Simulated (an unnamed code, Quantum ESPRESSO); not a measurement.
The system is BeH2 (invented, CdI2 type), space group P-3m1.

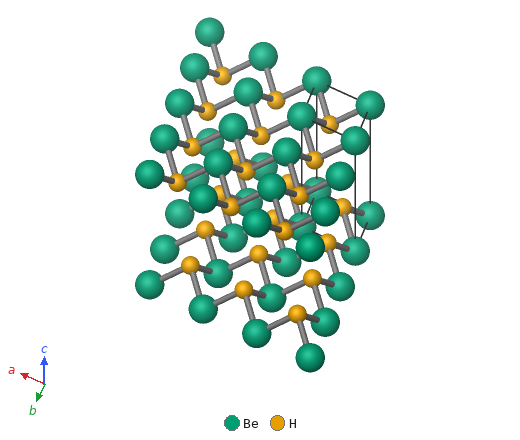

The structure (beryllium teal, hydrogen orange). Bonds to atoms that aren't drawn are left out. 3×4×1 cells are drawn. Some periodic images of atoms are drawn too.

Symmetry: P-3m1, No. 164, trigonal system. Conventional cell: a = 2.312 Å, b = 2.312 Å, c = 4.103 Å, α = 90.00°, β = 90.00°, γ = 120.00°. Be has 6 H at 1.60 Å nearest. Nearest to H lie 3 Be at 1.60 Å. Farther neighbours are not listed.

```
Be H
1.0
     2.31176    0.00000    0.00000
    -1.15588    2.00205    0.00000
     0.00000    0.00000    4.10286
Be H
1 2
Cartesian
  0.0000 0.0000 0.0000
  0.0000 1.3347 0.8823
  1.1559 0.6673 3.2205
```

Method: DFT PBEsol, scalar-relativistic, plane waves, PseudoDojo norm-conserving pseudopotentials (unnamed code). Run with cutoff 1197.3 eV, 12×12×6 k-mesh, fixed occupations. Semilocal functionals usually give gaps that are too small, and light masses that are too light along with them. The structure was built on a prototype and is not known to exist; its stability against other structures was not tested.

What does the calculation give for the ε₀ (ions relaxed, fixed cell)?

With one main axis (trigonal system), two principal values must be equal and the third, along that axis, is free. Polar modes add to the electronic screening, so the static value lies above ε∞ (5.38 on average), here by 8.94. The principal values of the ε₀ (ions relaxed, fixed cell) are 3.64, 19.66 and 19.66.

ε₀ (ions relaxed, fixed cell):

```
19.66  0.00  0.00
 0.00 19.66  0.00
 0.00  0.00  3.64
```

Measured cost of this study's runs, whether or not they are used above (PBEsol, BeH2, 3 atoms), on shared hosts:

| program | run | k-mesh | cutoff | dense mesh | hardware | runs | wall time |
| --- | --- | --- | --- | --- | --- | --- | --- |
| unnamed code | SCF | 9×9×4 | 1197.3 eV | – | 4 threads of Arm Neoverse V2 | 1 | 0.45 s |
| unnamed code | relaxation of atoms | 12×12×6 | 1197.3 eV | – | 4 threads of Arm Neoverse V2 | 1 | 1.6 s |
| unnamed code | SCF, dense-mesh levels and bands, from a saved state | 12×12×6 | 1197.3 eV | 18×18×8 | 4 threads of Arm Neoverse V2 | 1 | 2.3 s |
| unnamed code | SCF and states at listed k-points, from a saved state | 12×12×6 | 1197.3 eV | – | 4 threads of Arm Neoverse V2 | 3 | 1.1 to 1.9 s each |
| unnamed code | relaxation of atoms and states at listed k-points | 9×9×4 | 1197.3 eV | – | 4 threads of Arm Neoverse V2 | 6 | 1.3 to 1.9 s each |
| unnamed code | DFPT phonons | 12×12×6 | 1197.3 eV | – | 4 threads of Arm Neoverse V2 | 1 | 17 s |

Each time is that of one step. Some steps read the files of earlier runs, which need not all be listed here.

[Launcher and loader lines and one remark on files are left out of these logs.]

[Logs are printed without paths, hosts, clocks, repeated set-up lines and the standing remarks that a program may print on its own settings, such as how far it seeks lower states.]

[Hosts, paths, dates, database ids (printed as entryN), source tags and the programs' standing remarks are cut or masked in the printed files.]

[This study's Quantum ESPRESSO runs used version 7.5.]
